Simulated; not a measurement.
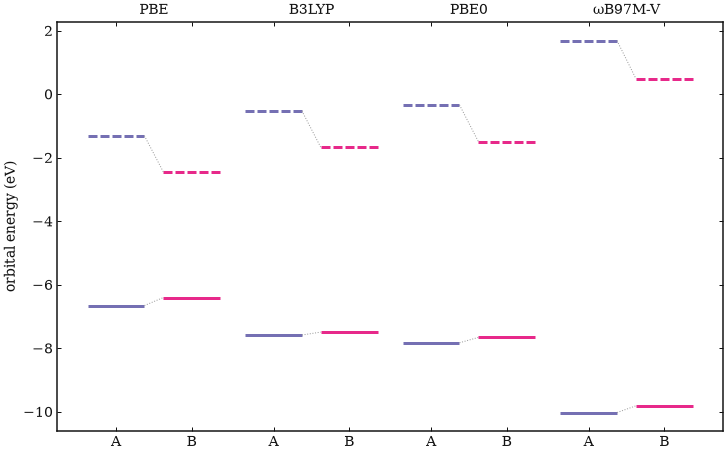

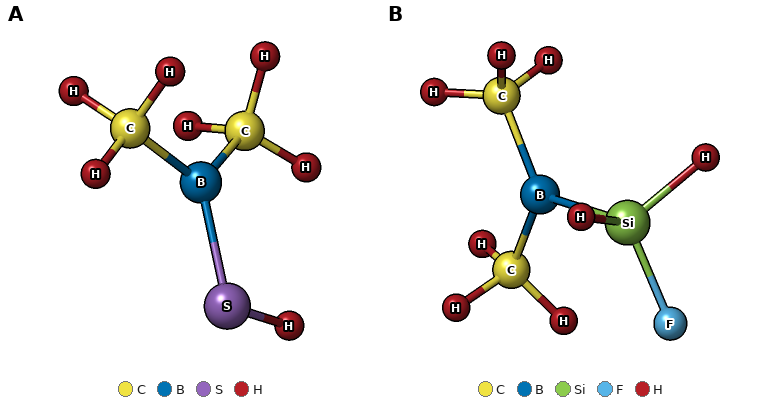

One change: A, C₂H₇BS (SMILES CB(C)S), becomes B, C₂H₈BFSi (SMILES CB(C)[SiH2]F). SH on B is replaced by SiH₂F (bound through Si). HOMO (solid) and LUMO (dashed) computed in def2-TZVPP at PBE0-D4/def2-TZVP geometries, both minima by their frequencies, gas phase. Empty levels above zero depend strongly on the basis.

### What does the change do to HOMO and LUMO?

PBE: the HOMO rises by 0.25 eV, the LUMO falls by 1.14 eV, and the separation goes from 5.35 to 3.96 eV. B3LYP: the HOMO rises by 0.09 eV, the LUMO falls by 1.15 eV, and the separation goes from 7.06 to 5.81 eV. PBE0: the HOMO rises by 0.17 eV, the LUMO falls by 1.16 eV, and the separation goes from 7.49 to 6.17 eV. ωB97M-V: the HOMO rises by 0.21 eV, the LUMO falls by 1.20 eV, and the separation goes from 11.71 to 10.30 eV.

### Do the functionals agree on the effect?

They agree on the direction for both levels; the HOMO shift lies between 0.09 and 0.25 eV and the LUMO shift between −1.20 and −1.14 eV, while the separations themselves differ by up to 6.4 eV between functionals.

Note: one conformer of each flexible molecule.
